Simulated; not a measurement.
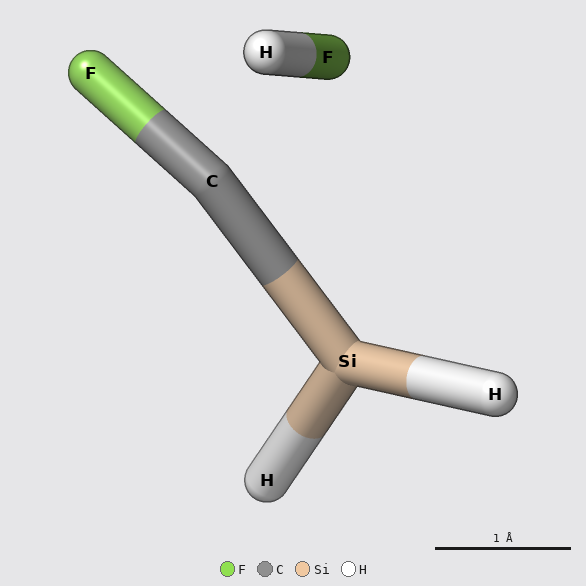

Every bond is drawn as one stick, whatever its order.

The species has charge +1 and is a spin singlet. The computed structure is the end point of a PBE0-D4/def2-TZVP optimisation. No frequency run is at hand to confirm it as a minimum.

### Which formula does it have?

CH₃F₂Si⁺, 7 atoms: 1 carbon, 3 hydrogen, 2 fluorine and 1 silicon. Judged by distances it falls into 2 fragments: HF, CH2FSi.

### How many bonds of each kind are drawn?

2 Si–H, 1 C–F, 1 F–H, 1 C–Si. Sticks follow a distance rule.

### How many atoms are distinct by symmetry?

7: 1 F, 1 C, 1 F, 1 Si, 1 H, 1 H, 1 H.

Cost: the PBE0-D4/def2-TZVP run behind this (7 atoms in its input) took 38 s (wall time) on 2 threads of Arm Neoverse V2. The host was shared with other jobs. The program was a development build.
